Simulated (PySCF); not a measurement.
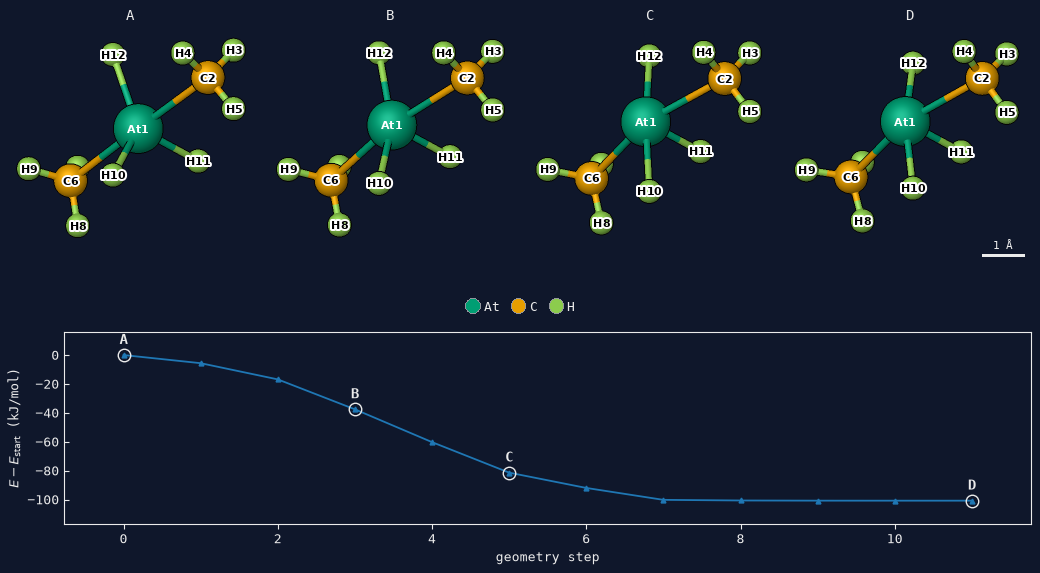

Frames of a relaxation of C$_{2}$H$_{9}$At, marked on the history of the run. A ball-and-stick model, seen from a free direction.

The start is a saddle point found before, displaced along its imaginary mode.

Computed with RKS TPSS, At def2-SVP with ECP60, C def2-SVP, H def2-SVP; non-relativistic Hamiltonian with scalar-relativistic core potentials; density fitting in PySCF 2.14.0. (symmetry kept (C2v))

Question: Describe the path.

Answer: The largest moves after the best rigid fit, 0.64 Å, are those of H atoms. Largest moves by element: H 0.64 Å, At 0.41 Å, C 0.14 Å. Some distances before and after: At–H 1.890 → 1.764 Å, At–C 2.548 → 2.461 Å, At–H 2.045 → 1.966 Å. Among the angles between lasting bonds that change: H–At–H 134.0° → 165.9°, H–At–H 113.0° → 82.9°, C–At–C 178.6° → 163.3°. After 11 geometry steps the energy has fallen by 100.8 kJ/mol. The largest force component goes from 0.4 to 0.0028 eV/Å. From step 0 to 3: an H atom moves most (0.26 Å), energy −37.6 kJ/mol. From step 3 to 5: H atoms move most (0.33 Å), energy −43.8 kJ/mol. From step 5 to 11: H atoms move most (0.20 Å), energy −19.4 kJ/mol.

```
step  E − E(0), kJ/mol  largest force component, eV/Å
   0              0.00                         0.3976
   1             -5.63                         0.3371
   2            -16.84                         0.5451
   3            -37.57                         0.6528
   4            -60.27                         0.7046
   5            -81.38                         0.7964
   6            -91.98                         0.5394
   7           -100.22                         0.3055
   8           -100.66                         0.0624
   9           -100.77                         0.0187
  10           -100.78                         0.0088
  11           -100.78                         0.0028
```

The PySCF run behind this (12 atoms in its input) took 51 s of wall time on 2 threads of Intel Xeon 6975P-C (Granite Rapids). The host was shared, so the time is rough.
